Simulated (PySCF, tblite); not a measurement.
# C3HClO: bond homolysis, EPR parameters

Wanted: bond homolysis, EPR parameters for C3HClO (`O=c1cc1Cl`).

Programs: tblite 0.8.0 and PySCF 2.14.0, with routines of our own; each step states its level. All values are computed. Atoms count from 0.

## 1. The system as given

6 atoms, charge 0, multiplicity 1; geometry from: start built from the parent or by distance geometry.

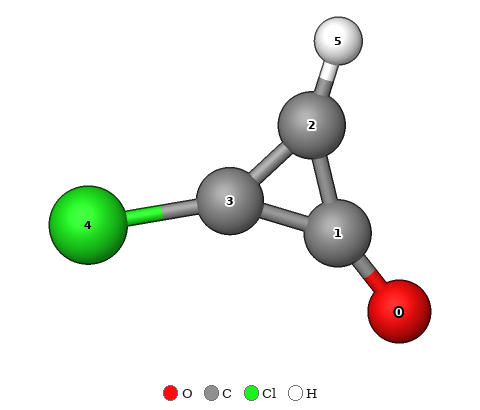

The starting geometry (oxygen red, carbon grey, chlorine green, hydrogen white).

## 2. Geometry optimisation with GFN2-xTB

The job: settings as JSON, then the geometry in Å.

```
{"job": {"kind": "relax", "xc": "GFN2-xTB", "basis": "xTB"}, "charge": 0, "multiplicity": 1}
O     -1.465900    -1.499000    -0.226300
C     -0.673000    -0.529900    -0.201000
C     -0.304400     0.793500    -0.040000
C      0.659400    -0.141500    -0.272800
Cl     2.378700    -0.461800    -0.436200
H     -0.588600     1.842700     0.100800
```

Started as:

```bash
$ OMP_NUM_THREADS=1 python redox_run.py task.json out
```

This one command runs all jobs of the session in turn.

Standard output:

```text
step      E/eV     max force
  0    -419.87639    7.971
  1    -419.26801   17.928
  2    -420.18220    1.807
  3    -420.21409    0.947
  4    -420.23586    0.362
  5    -420.24319    0.362
  6    -420.24623    0.222
  7    -420.24974    0.297
  8    -420.25358    0.431
  9    -420.25699    0.340
 10    -420.25901    0.151
 11    -420.26019    0.136
 12    -420.26095    0.150
 13    -420.26133    0.082
 14    -420.26142    0.022
 15    -420.26144    0.016
 16    -420.26145    0.019
 17    -420.26147    0.015
 18    -420.26147    0.006
```

Along the way: (the energy doesn't fall at every step)

```csv
step,energy from step 0 (eV),largest force (eV/Å)
0,0.0000,7.9706
1,0.6084,17.9282
2,-0.3058,1.8066
3,-0.3377,0.9474
4,-0.3595,0.3618
5,-0.3668,0.3621
6,-0.3698,0.2215
7,-0.3733,0.2970
8,-0.3772,0.4314
9,-0.3806,0.3395
10,-0.3826,0.1506
11,-0.3838,0.1365
12,-0.3846,0.1498
13,-0.3849,0.0818
14,-0.3850,0.0222
15,-0.3850,0.0156
16,-0.3851,0.0187
17,-0.3851,0.0148
18,-0.3851,0.0063
```

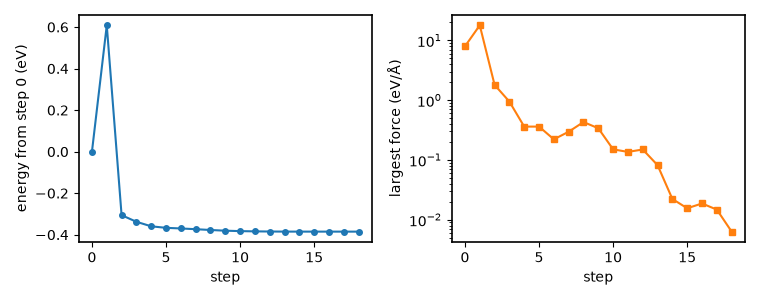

Energy and largest force along the relaxation.

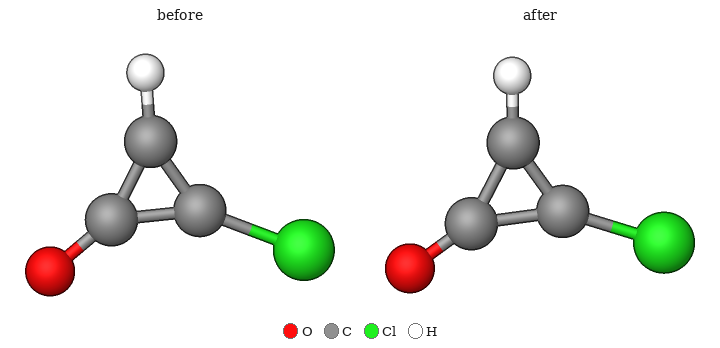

Before and after, at one scale.

Close pairs (by a distance rule), those that changed most:

```csv
bond,before (Å),after (Å),change (Å)
C3–Cl4,1.756,1.675,-0.081
O0–C1,1.252,1.186,-0.066
C1–C3,1.390,1.441,+0.052
C1–C2,1.383,1.434,+0.050
C2–H5,1.096,1.068,-0.028
C2–C3,1.363,1.353,-0.010
```

The next job starts from the end point, and lists it.

## 3. Harmonic vibrations with GFN2-xTB

The job: settings as JSON, then the geometry in Å.

```
{"job": {"kind": "ir", "xc": "GFN2-xTB", "basis": "xTB"}, "charge": 0, "multiplicity": 1}
O     -1.507570    -1.461313    -0.228858
C     -0.694151    -0.599063    -0.193102
C     -0.291773     0.770255    -0.057741
C      0.675524    -0.154625    -0.258466
Cl     2.329644    -0.357190    -0.427874
H     -0.505429     1.805917     0.090562
```

Standard output:

```text
mode    cm-1     km/mol
  1     215.2      2.11
  2     271.7      0.42
  3     489.9      8.02
  4     540.3     15.79
  5     554.7     34.66
  6     744.1     38.46
  7     821.1      6.53
  8    1011.7      0.20
  9    1039.0     46.70
 10    1600.3    278.63
 11    2086.2    871.69
 12    3164.7      0.82
ZPE 74.999  H(298)-E 89.765  G(298)-E 0.749 kJ/mol  S 298.56 J/(mol K)
```

Which atoms move in the most intense modes:

```csv
cm⁻¹,km/mol,atoms
490,8.0,"C2 26 %, Cl4 25 %, C3 17 %, O0 13 %"
540,15.8,"C1 67 %, C3 19 %, O0 11 %"
555,34.7,"C1 60 %, Cl4 24 %, O0 10 %"
744,38.5,"H5 68 %, C2 25 %"
821,6.5,"H5 58 %, C3 11 %, C2 10 %"
1039,46.7,"C2 37 %, C3 30 %, H5 24 %"
1600,278.6,"C3 50 %, C2 37 %"
2086,871.7,"C1 67 %, O0 22 %"
```

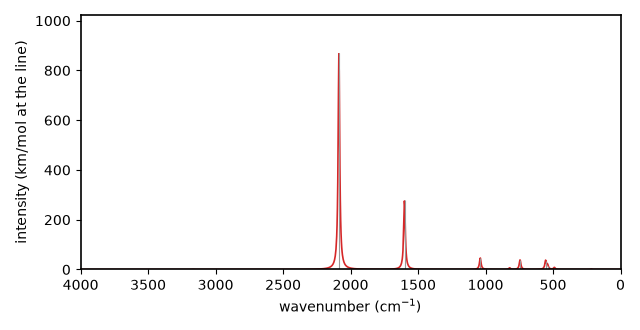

The infrared spectrum from these modes, unscaled. Lines are broadened to a width of 14 cm⁻¹ (Lorentzian).

## 4. Geometry optimisation at PBE0-D3(BJ)/def2-SVP

The job, as its differences from that of step 3:

```diff
@@ -1,2 +1,2 @@
-{"job": {"kind": "ir", "xc": "GFN2-xTB", "basis": "xTB"}, "charge": 0, "multiplicity": 1}
+{"job": {"xc": "PBE0", "basis": "def2-SVP", "d3": "d3bj", "grid": 1, "kind": "geom"}, "charge": 0, "multiplicity": 1}
 O     -1.507570    -1.461313    -0.228858
```

Standard output:

```text
step   0  E = -649.60124124  max force = 0.019606
step   1  E = -649.60198313  max force = 0.002909
step   2  E = -649.60203270  max force = 0.000973
step   3  E = -649.60203688  max force = 0.000310
optimisation converged
```

Run time: 11 s. Hardware: 1 thread of Arm Neoverse N1, shared host.

Relaxation path:

```csv
step,energy from step 0 (eV),largest force component (eV/Å)
0,0.0000,1.0082
1,-0.0202,0.1496
2,-0.0215,0.0500
3,-0.0217,0.0159
```

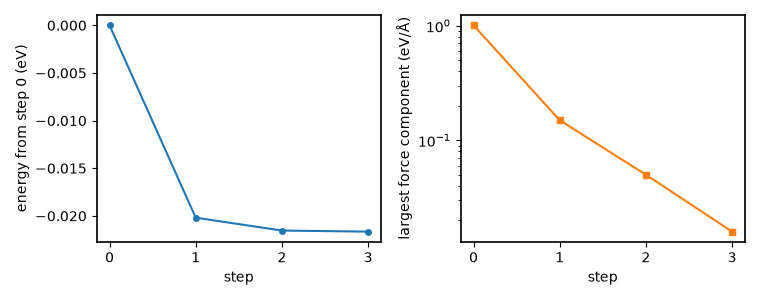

Energy and largest force along the relaxation.

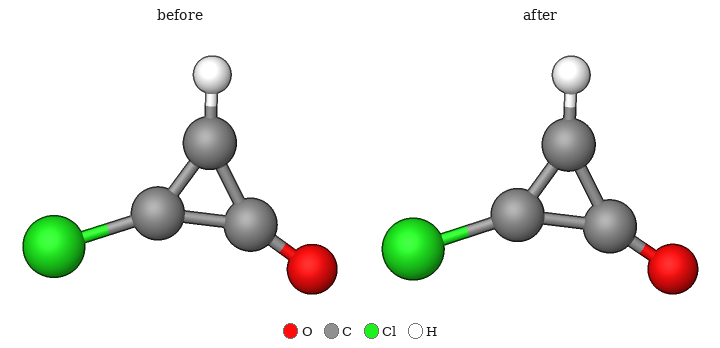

The geometry before (left) and after (right).

Close pairs (by a distance rule), those that changed most:

```csv
bond,before (Å),after (Å),change (Å)
C2–H5,1.068,1.091,+0.024
C3–Cl4,1.675,1.687,+0.012
C2–C3,1.353,1.343,-0.010
C1–C2,1.434,1.441,+0.008
O0–C1,1.186,1.193,+0.007
C1–C3,1.441,1.439,-0.003
```

The next job starts from the end point, and lists it.

```csv
at the end point,value
point group (found at 0.08 Å tolerance),Cs
"rotational constants (GHz, main isotopes)","13.712, 2.359, 2.013"
dipole moment (D),3.39
```

## 5. Harmonic vibrations (C3HClO): PBE0-D3(BJ)/def2-SVP

The job: settings as JSON, then the geometry in Å.

```
{"job": {"xc": "PBE0", "basis": "def2-SVP", "d3": "d3bj", "grid": 2, "kind": "hessian"}, "charge": 0, "multiplicity": 1}
O     -1.527314    -1.460258    -0.179626
C     -0.688204    -0.612826    -0.173872
C     -0.280527     0.764792    -0.057437
C      0.672743    -0.156809    -0.273986
Cl     2.334550    -0.359315    -0.482468
H     -0.500198     1.823614     0.090797
```

Standard output:

```text
coarse grid: 6592 points
cycle   1  E = -649.3908118881  dE =  1.069e+00  |g| = 7.796e-01  |ddm| = 3.080e+00
cycle   2  E = -648.7444364922  dE =  6.464e-01  |g| = 1.926e+00  |ddm| = 3.818e+00
cycle   3  E = -649.5209658094  dE = -7.765e-01  |g| = 6.922e-02  |ddm| = 2.805e+00
cycle   4  E = -649.5218804721  dE = -9.147e-04  |g| = 3.999e-02  |ddm| = 1.602e-01
cycle   5  E = -649.5221925725  dE = -3.121e-04  |g| = 2.249e-02  |ddm| = 7.329e-02
cycle   6  E = -649.5223154956  dE = -1.229e-04  |g| = 2.843e-03  |ddm| = 2.475e-02
cycle   7  E = -649.5223173548  dE = -1.859e-06  |g| = 1.105e-03  |ddm| = 6.190e-03
final grid: 61952 points
cycle   8  E = -649.6020095894  dE =  4.095e-06  |g| = 9.909e-03  |ddm| = 1.760e-02
cycle   9  E = -649.6019468583  dE =  6.273e-05  |g| = 2.036e-02  |ddm| = 3.296e-02
cycle  10  E = -649.6020291274  dE = -8.227e-05  |g| = 7.756e-04  |ddm| = 2.429e-02
cycle  11  E = -649.6020292726  dE = -1.452e-07  |g| = 1.610e-04  |ddm| = 1.166e-03
cycle  12  E = -649.6020292786  dE = -5.987e-09  |g| = 5.513e-05  |ddm| = 2.779e-04
cycle  13  E = -649.6020292792  dE = -6.133e-10  |g| = 2.714e-05  |ddm| = 8.435e-05
cycle  14  E = -649.6020292794  dE = -1.826e-10  |g| = 3.289e-06  |ddm| = 3.084e-05
cycle  15  E = -649.6020292794  dE = -4.661e-12  |g| = 7.303e-07  |ddm| = 7.330e-06
converged SCF energy = -649.6020292794

mode    cm-1
  1     217.2
  2     265.8
  3     517.0
  4     652.4
  5     657.0
  6     860.9
  7     862.3
  8    1076.9
  9    1120.7
 10    1662.5
 11    2042.9
 12    3258.3
ZPE 78.917  H(298)-E 93.174  G(298)-E 4.869 kJ/mol  S 296.18 J/(mol K)
```

Run time: 65 s. Hardware: 1 thread of Arm Neoverse N1, shared host; peak memory 1.2 GiB.

Zero-point energy 78.92 kJ/mol (xTB gave 75.00).

## 6. Single point (C₃HClO): PBE0-D3(BJ)/def2-TZVP

Geometry: PBE0-D3(BJ)/def2-SVP.

The job: settings as JSON, then the geometry in Å.

```
{"job": {"kind": "sp", "xc": "PBE0", "basis": "def2-TZVP", "d3": "d3bj", "grid": 2}, "charge": 0, "multiplicity": 1}
O     -1.527314    -1.460258    -0.179626
C     -0.688204    -0.612826    -0.173872
C     -0.280527     0.764792    -0.057437
C      0.672743    -0.156809    -0.273986
Cl     2.334550    -0.359315    -0.482468
H     -0.500198     1.823614     0.090797
```

Standard output:

```text
coarse grid: 6592 points
cycle   1  E = -649.8544761327  dE =  1.107e+00  |g| = 7.869e-01  |ddm| = 2.371e+00
cycle   2  E = -649.2243477693  dE =  6.301e-01  |g| = 1.927e+00  |ddm| = 4.243e+00
cycle   3  E = -649.9777082450  dE = -7.534e-01  |g| = 8.556e-02  |ddm| = 3.397e+00
cycle   4  E = -649.9789520346  dE = -1.244e-03  |g| = 5.405e-02  |ddm| = 1.540e-01
cycle   5  E = -649.9795049218  dE = -5.529e-04  |g| = 2.733e-02  |ddm| = 6.604e-02
cycle   6  E = -649.9796736959  dE = -1.688e-04  |g| = 3.932e-03  |ddm| = 2.149e-02
cycle   7  E = -649.9796770712  dE = -3.375e-06  |g| = 1.074e-03  |ddm| = 8.307e-03
final grid: 61952 points
cycle   8  E = -649.9752963025  dE = -9.713e-06  |g| = 1.051e-02  |ddm| = 5.355e-02
cycle   9  E = -649.9752283943  dE =  6.791e-05  |g| = 2.156e-02  |ddm| = 2.771e-02
cycle  10  E = -649.9753167556  dE = -8.836e-05  |g| = 1.035e-03  |ddm| = 2.160e-02
cycle  11  E = -649.9753169314  dE = -1.757e-07  |g| = 3.277e-04  |ddm| = 1.817e-03
cycle  12  E = -649.9753169557  dE = -2.436e-08  |g| = 1.154e-04  |ddm| = 4.890e-04
cycle  13  E = -649.9753169588  dE = -3.060e-09  |g| = 3.764e-05  |ddm| = 1.292e-04
converged SCF energy = -649.9753169588
```

Run time: 6.5 s. Hardware: 1 thread of Arm Neoverse N1, shared host; peak memory 0.6 GiB.

## 7. Relaxing the molecule with GFN2-xTB

This step treats C₃HO radical, labelled `O=c1[c]c1` (the label fixes atoms and charge, not where charge and spin sit).

The job: settings as JSON, then the geometry in Å.

```
{"job": {"kind": "relax", "xc": "GFN2-xTB", "basis": "xTB"}, "charge": 0, "multiplicity": 2}
O     -1.511100    -1.466400    -0.184900
C     -0.698900    -0.604200    -0.196900
C     -0.263100     0.757200    -0.054200
C      0.670200    -0.142200    -0.294600
H     -0.503400     1.819800     0.102100
```

Standard output:

```text
step      E/eV     max force
  0    -294.00243    2.367
  1    -294.01336    2.167
  2    -294.04661    0.775
  3    -294.04944    0.726
  4    -294.05779    0.314
  5    -294.06550    0.301
  6    -294.07510    0.450
  7    -294.07984    0.307
  8    -294.08203    0.143
  9    -294.08277    0.142
 10    -294.08321    0.093
 11    -294.08336    0.035
 12    -294.08341    0.020
 13    -294.08342    0.016
 14    -294.08343    0.007
```

Relaxation path:

```csv
step,energy from step 0 (eV),largest force (eV/Å)
0,0.0000,2.3666
1,-0.0109,2.1668
2,-0.0442,0.7746
3,-0.0470,0.7262
4,-0.0554,0.3136
5,-0.0631,0.3011
6,-0.0727,0.4497
7,-0.0774,0.3072
8,-0.0796,0.1428
9,-0.0803,0.1420
10,-0.0808,0.0934
11,-0.0809,0.0351
12,-0.0810,0.0195
13,-0.0810,0.0157
14,-0.0810,0.0066
```

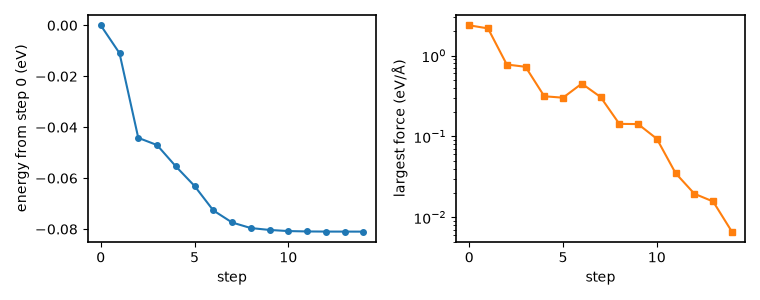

Energy and largest force along the relaxation.

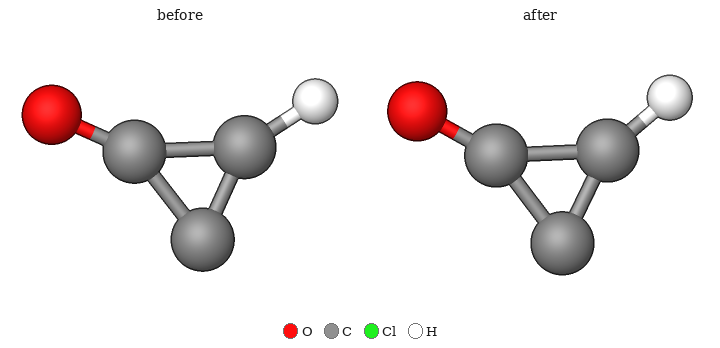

The geometry before (left) and after (right).

Distances of close pairs at the start and the end, largest changes first:

```csv
bond,before (Å),after (Å),change (Å)
C2–H4,1.101,1.065,-0.036
C2–C3,1.318,1.339,+0.021
C1–C2,1.437,1.454,+0.018
C1–C3,1.448,1.431,-0.017
O0–C1,1.185,1.181,-0.003
```

The end geometry stands in the next job.

## 8. Infrared spectrum with GFN2-xTB

The job: settings as JSON, then the geometry in Å.

```
{"job": {"kind": "ir", "xc": "GFN2-xTB", "basis": "xTB"}, "charge": 0, "multiplicity": 2}
O     -1.542058    -1.390979    -0.177636
C     -0.656312    -0.609379    -0.189147
C     -0.222765     0.773094    -0.065558
C      0.700281    -0.167865    -0.303789
H     -0.585402     1.759347     0.107636
```

Standard output:

```text
mode    cm-1     km/mol
  1     433.2     19.93
  2     494.7     21.94
  3     740.7     32.05
  4     753.5     39.79
  5     901.5      4.66
  6     954.6     10.31
  7    1595.1     19.81
  8    2052.4    570.86
  9    3204.8      2.69
ZPE 66.574  H(298)-E 78.586  G(298)-E -1.331 kJ/mol  S 268.04 J/(mol K)
```

The strongest bands and the atoms that carry them (share of the mass-weighted mode):

```csv
cm⁻¹,km/mol,atoms
433,19.9,"C1 48 %, O0 26 %"
495,21.9,"C1 73 %, O0 15 %"
741,32.0,"H4 51 %, C1 23 %, C3 13 %, C2 12 %"
754,39.8,"H4 72 %, C2 23 %"
902,4.7,"H4 32 %, C2 30 %, C3 30 %"
955,10.3,"O0 35 %, C3 27 %, C2 27 %"
1595,19.8,"C3 46 %, C2 41 %"
2052,570.9,"C1 67 %, O0 25 %"
```

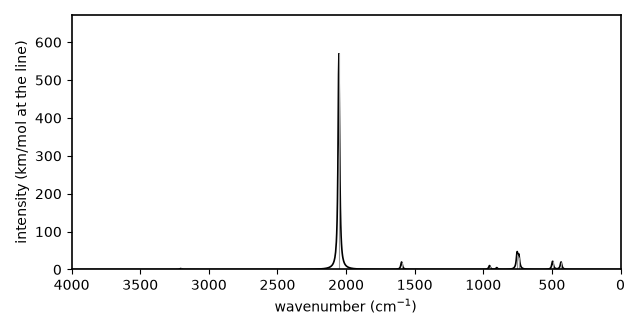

The infrared spectrum from these modes, unscaled. Lines are broadened to a width of 14 cm⁻¹ (Lorentzian).

## 9. Geometry optimisation at PBE0-D3(BJ)/def2-SVP

This step treats C₃HO radical, labelled `O=c1[c]c1` (the label fixes atoms and charge, not where charge and spin sit).

The job: settings as JSON, then the geometry in Å.

```
{"job": {"xc": "PBE0", "basis": "def2-SVP", "d3": "d3bj", "grid": 1, "kind": "geom"}, "charge": 0, "multiplicity": 2}
O     -1.542058    -1.390979    -0.177636
C     -0.656312    -0.609379    -0.189147
C     -0.222765     0.773094    -0.065558
C      0.700281    -0.167865    -0.303789
H     -0.585402     1.759347     0.107636
```

Standard output:

```text
step   0  E = -189.62724673  max force = 0.025400
step   1  E = -189.62806657  max force = 0.004138
step   2  E = -189.62808208  max force = 0.000352
step   3  E = -189.62808187  max force = 0.000524
step   4  E = -189.62808211  max force = 0.000210
optimisation converged
```

Wall time 11 s (1 thread of Arm Neoverse N1, shared host).

The steps of the relaxation:

```csv
step,energy from step 0 (eV),largest force component (eV/Å)
0,0.0000,1.3061
1,-0.0223,0.2128
2,-0.0227,0.0181
3,-0.0227,0.0269
4,-0.0227,0.0108
```

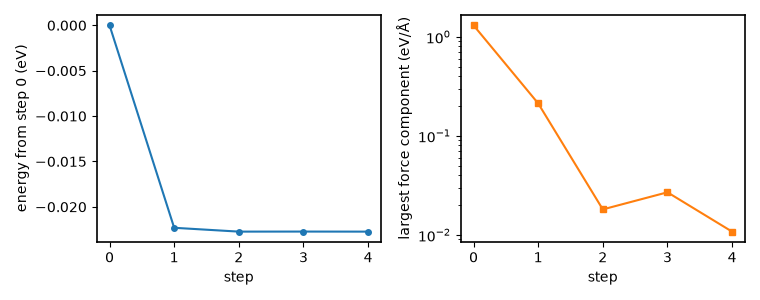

Energy and force, step by step.

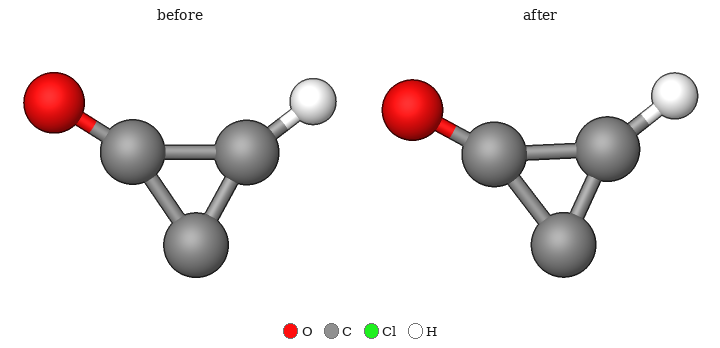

Before and after, at one scale.

Close pairs (by a distance rule), those that changed most:

```csv
bond,before (Å),after (Å),change (Å)
C2–H4,1.065,1.091,+0.026
C1–C3,1.431,1.449,+0.017
C1–C2,1.454,1.446,-0.008
C2–C3,1.339,1.336,-0.004
O0–C1,1.181,1.185,+0.004
```

The final coordinates are the input of the step that follows.

```csv
at the end point,value
point group (found at 0.08 Å tolerance),Cs
"rotational constants (GHz, main isotopes)","37.900, 8.201, 6.742"
dipole moment (D),2.72
⟨S²⟩,0.756
```

## 10. Harmonic vibrations (C3HO radical): PBE0-D3(BJ)/def2-SVP

The job: settings as JSON, then the geometry in Å.

```
{"job": {"xc": "PBE0", "basis": "def2-SVP", "d3": "d3bj", "grid": 2, "kind": "hessian"}, "charge": 0, "multiplicity": 2}
O     -1.468945    -1.459412    -0.197532
C     -0.629308    -0.622962    -0.194597
C     -0.267982     0.770792    -0.058911
C      0.717475    -0.099014    -0.295761
H     -0.654925     1.775480     0.120259
```

Standard output:

```text
coarse grid: 4968 points
cycle   1  E = -189.4894628414  dE =  8.231e-01  |g| = 4.915e-01  |ddm| = 1.984e+00
cycle   2  E = -188.9155012260  dE =  5.740e-01  |g| = 1.261e+00  |ddm| = 1.699e+00
cycle   3  E = -189.5859999400  dE = -6.705e-01  |g| = 1.101e-01  |ddm| = 1.303e+00
cycle   4  E = -189.5894079979  dE = -3.408e-03  |g| = 8.187e-02  |ddm| = 2.416e-01
cycle   5  E = -189.5928673026  dE = -3.459e-03  |g| = 2.072e-02  |ddm| = 1.044e-01
cycle   6  E = -189.5930724123  dE = -2.051e-04  |g| = 6.500e-03  |ddm| = 2.764e-02
cycle   7  E = -189.5930968729  dE = -2.446e-05  |g| = 2.256e-03  |ddm| = 1.010e-02
cycle   8  E = -189.5931013846  dE = -4.512e-06  |g| = 6.881e-04  |ddm| = 5.763e-03
final grid: 50208 points
cycle   9  E = -189.6280701967  dE =  3.530e-06  |g| = 6.300e-03  |ddm| = 1.043e-02
cycle  10  E = -189.6279994160  dE =  7.078e-05  |g| = 1.459e-02  |ddm| = 1.738e-02
cycle  11  E = -189.6280862536  dE = -8.684e-05  |g| = 9.343e-04  |ddm| = 1.328e-02
cycle  12  E = -189.6280867040  dE = -4.504e-07  |g| = 2.584e-04  |ddm| = 1.232e-03
cycle  13  E = -189.6280867478  dE = -4.375e-08  |g| = 9.363e-05  |ddm| = 4.061e-04
cycle  14  E = -189.6280867631  dE = -1.531e-08  |g| = 6.641e-05  |ddm| = 2.641e-04
cycle  15  E = -189.6280867681  dE = -5.008e-09  |g| = 2.920e-05  |ddm| = 1.549e-04
cycle  16  E = -189.6280867692  dE = -1.105e-09  |g| = 5.089e-06  |ddm| = 9.630e-05
cycle  17  E = -189.6280867692  dE = -3.791e-11  |g| = 1.477e-06  |ddm| = 1.340e-05
converged SCF energy = -189.6280867692

mode    cm-1
  1     496.9
  2     540.8
  3     762.4
  4     799.9
  5     915.9
  6    1030.7
  7    1605.6
  8    2018.8
  9    3264.9
ZPE 68.403  H(298)-E 80.098  G(298)-E 0.652 kJ/mol  S 266.46 J/(mol K)
```

Run time: 53 s. Hardware: 1 thread of Arm Neoverse N1, shared host; peak memory 0.91 GiB.

Zero-point energy 68.40 kJ/mol (xTB gave 66.57).

(Continued in part 2 of 2.)
